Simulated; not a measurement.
# LiMg3H: a trial structure relaxed, part 3 of 3

The task: take a trial cell of LiMg3H to zero force and stress.

DFT PBE, scalar-relativistic, plane waves, PAW.

## 4. Another rough relaxation

The end of the coarse run is made exact in the group found at a tolerance of 0.06 Å and reduced to its primitive cell.

Contents of input.yaml:

```yaml
crystal:
  lattice:
    - [6.2475724096, 0.0, 0.0]
    - [-3.1237862048, 5.4105564187, 0.0]
    - [0.0, 0.0, 3.2186119279]
  atoms:
    - { symbol: Li, position: [0.0, 0.0, 0.0] }
    - { symbol: Mg, position: [0.5, 0.0, 0.0] }
    - { symbol: Mg, position: [0.0, 0.5, 0.0] }
    - { symbol: Mg, position: [0.5, 0.5, 0.0] }
    - { symbol: H, position: [0.0, 0.0, 0.5] }
basis:
  ecutwfc: 420
kpoints:
  mp_grid: { grid: [3, 3, 6] }
hamiltonian:
  xc: pbe
scf:
  occupations: { method: gaussian, width: 0.1 }
  lower_state_search: "off"
output:
  forces: true
  stress: true
  eigenvalues: true
relax:
  adjacent_minimum: "off"
  f_tol: 0.04
  max_steps: 70
  cell: { stress_tol: 0.4 }
```

Started as:

```console
$ dft run input.yaml --threads 1 --pin off --max-ram 2048MiB --backend cpu --events-out ev --progress --plain --runs-dir out
```

Log, cut to the lines that bear on the results:

```text
[...]
relax step   3: F+E_penalty+E_count = -5990.50676634 eV  Δ(F+E_penalty+E_count) = +3.379e-5 eV  max|allowed force component| = 2.114e-29 eV/Å  Δτ_max = 0.0000 Å  P = -0.051 GPa  Ω = 108.428 Å³  stress off target by 1.00e-1 GPa  SCF on the basis re-selected at this cell (its energy is not [...]
SCF converged after 4 iterations
Free energy (F): -5990.506766 eV
[...]
E sigma→0 (E₀):  -5990.503956 eV
[...]
  cell:  # Å, volume = 108.4278 Å³
    - [6.250129094580441, 0.0, 0.0]
    - [-3.1250645472902203, 5.412770572838894, 0.0]
    - [0.0, 0.0, 3.2050297501158904]
  atoms:
    - { symbol: Li, position: [3.115344369337275e-37, 8.157367032778042e-37, 0.0] }
    - { symbol: Mg, position: [0.5, -1.5943944654975265e-36, 0.0] }
    - { symbol: Mg, position: [0.0, 0.5, 0.0] }
    - { symbol: Mg, position: [0.5, 0.5, 0.0] }
    - { symbol: H, position: [2.188370842885225e-37, 6.3034199798739424e-37, 0.49999999999999994] }
```

It took 5 s on 1 thread of Arm Neoverse V2, shared host; peak memory 0.34 GiB.

## 5. Full relaxation

The end of the coarse run is made exact in the group found at a tolerance of 0.06 Å and reduced to its primitive cell.

Contents of input.yaml:

```yaml
crystal:
  lattice:
    - [6.2501290946, 0.0, 0.0]
    - [-3.1250645473, 5.4127705728, 0.0]
    - [0.0, 0.0, 3.2050297501]
  atoms:
    - { symbol: Li, position: [0.0, 0.0, 0.0] }
    - { symbol: Mg, position: [0.5, 0.0, 0.0] }
    - { symbol: Mg, position: [0.0, 0.5, 0.0] }
    - { symbol: Mg, position: [0.5, 0.5, 0.0] }
    - { symbol: H, position: [0.0, 0.0, 0.5] }
basis:
  ecutwfc: 420
kpoints:
  mp_grid: { grid: [9, 9, 12] }
hamiltonian:
  xc: pbe
scf:
  occupations: { method: gaussian, width: 0.1 }
output:
  forces: true
  stress: true
  eigenvalues: true
relax:
  adjacent_minimum: "off"
  f_tol: 0.01
  max_steps: 80
  cell: { stress_tol: 0.05 }
```

Started as:

```console
$ dft run input.yaml --threads 1 --pin off --max-ram 2048MiB --backend cpu --events-out ev --progress --plain --runs-dir out
```

Log, cut to the lines that bear on the results:

```text
Warning: RAYON_NUM_THREADS=1 ignored (pool sized by the plan → 1); use --threads N
[...]
[... 5 set-up lines as earlier in the session ...]
[...]
Crystal: 5 atoms, lattice volume = 108.428 Å³
[...]
  cell:  # Å, volume = 109.4685 Å³
    - [6.327227586509454, 0.0, 0.0]
    - [-3.163613793254727, 5.479539825442889, 0.0]
    - [0.0, 0.0, 3.1574150651757167]
  atoms:
    - { symbol: Li, position: [-2.7372060654168038e-36, 2.742719239295e-36, 0.0] }
    - { symbol: Mg, position: [0.5000000000000001, -9.117688281980674e-36, 0.0] }
    - { symbol: Mg, position: [-5.551115123125783e-17, 0.5, 0.0] }
    - { symbol: Mg, position: [0.5, 0.5, 0.0] }
    - { symbol: H, position: [3.8810519810730356e-36, 5.707821119613919e-36, 0.5000000000000001] }
```

Run time: 34 s. Hardware: 1 thread of Arm Neoverse V2, shared host; peak memory 0.46 GiB.

Relaxation path:

| step | E - E(step 1) (eV/cell) | largest force component (eV/Å) | pressure (GPa) | volume (Å³) |
| --- | --- | --- | --- | --- |
| 1 | 0.0000 | 0.0000 | 0.08 | 108.43 |
| 2 | -0.0057 | 0.0000 | 0.04 | 108.97 |
| 3 | -0.0079 | 0.0000 | 0.02 | 109.47 |
| 4 | -0.0081 | 0.0000 | 0.02 | 109.47 |

Step 1 is the start. Step 4 repeats the geometry before it on a plane-wave basis chosen anew for that cell, so its energy need not be comparable with the rows above.

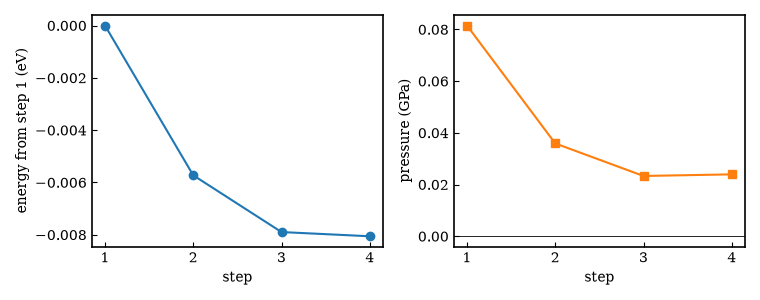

Energy and pressure along the relaxation.

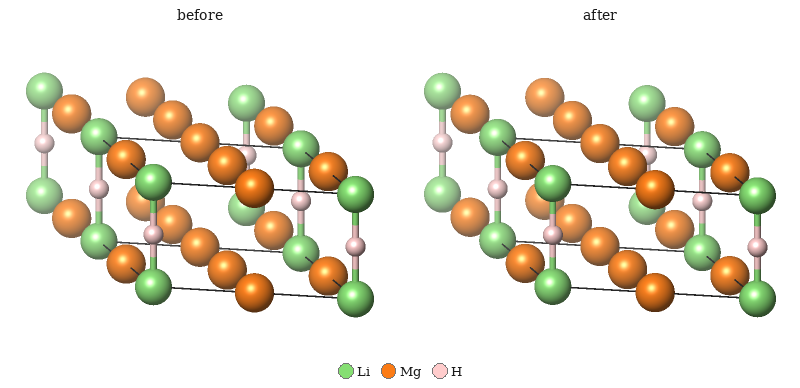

The structure before (left) and after (right) the relaxation, drawn at the same scale. The change is too small to see at this scale.

|  | before | after | change |
| --- | --- | --- | --- |
| a (Å) | 6.250 | 6.327 | +1.2 % |
| b (Å) | 6.250 | 6.327 | +1.2 % |
| c (Å) | 3.205 | 3.157 | -1.5 % |
| volume (Å³/atom) | 21.69 | 21.89 | +1.0 % |
| shortest distance (Å) | 1.603 | 1.579 | -1.5 % |
| space group (0.01 Å) | P6/mmm | P6/mmm | same |

The run keeps the 24 symmetry operations of the start, so it could not have lowered the symmetry.

## 6. Variant: occupations.method cold, occupations.width 0.15

input.yaml: that of step 5 with these lines changed.

```diff
@@ -18,7 +18,7 @@
 scf:
-  occupations: { method: gaussian, width: 0.1 }
+  occupations: { method: cold, width: 0.15 }
 output:
   forces: true
+  eigenvalues: true
   stress: true
-  eigenvalues: true
 relax:
```

Started as:

```console
$ dft run input.yaml --threads 1 --pin off --max-ram 2048MiB --backend cpu --events-out ev --progress --plain --runs-dir out
```

Log, cut to the lines that bear on the results:

```text
Warning: RAYON_NUM_THREADS=1 ignored (pool sized by the plan → 1); use --threads N
[...]
[... 5 set-up lines as earlier in the session ...]
[...]
Crystal: 5 atoms, lattice volume = 108.428 Å³
[...]
  cell:  # Å, volume = 109.7159 Å³
    - [6.336723202543341, 0.0, 0.0]
    - [-3.1683616012716707, 5.4877632701528185, 0.0]
    - [0.0, 0.0, 3.1550737144880054]
  atoms:
    - { symbol: Li, position: [1.238086626996532e-35, 8.969433187964729e-36, 0.0] }
    - { symbol: Mg, position: [0.5, -2.1422861085304188e-35, 0.0] }
    - { symbol: Mg, position: [0.0, 0.5, 0.0] }
    - { symbol: Mg, position: [0.5, 0.5, 0.0] }
    - { symbol: H, position: [4.465376150835958e-36, 3.4098671623667566e-36, 0.5000000000000001] }
```

Wall time 42 s (1 thread of Arm Neoverse V2, shared host); peak memory 0.46 GiB.

```tsv
run	ending	energy change	pressure (GPa)	gap (eV)	force (eV/Å)	cycles	time
step 5	converged	0	0.0	0.00	0.00	-	34 s
variant	converged	-0.1 meV/atom (σ→0)	0.0	0.00	0.00	26	42 s
```

Changing the smearing moves the energy by -0.1 meV/atom (σ→0 values), and the final volume goes from 109.47 to 109.72 Å³.

## 7. Results

What follows sums up all 3 parts. Changes of volume or cell count from the first structure of part 1.

```
                                                              quantity                                                                       value
                                symmetry at the end (tolerance 0.05 Å)                                                space group P6/mmm (No. 191)
                                                     conventional cell  a = 6.327 Å, b = 6.327 Å, c = 3.157 Å, α = 90.00°, β = 90.00°, γ = 120.00°
                                                                volume                                                               21.89 Å³/atom
energy over the elements (uncorrected; H, N, O, F and Cl as molecules)                                                               +0.31 eV/atom
                                                       gap on the mesh                                                                none (metal)
```

The space group P6/mmm (No. 191) is kept, and the volume per atom grows by 28.5 % from the first guess. The formation energy is positive, so the separate elements lie lower. No finished test with a distortion of lower symmetry is shown, so the end may be a saddle point.
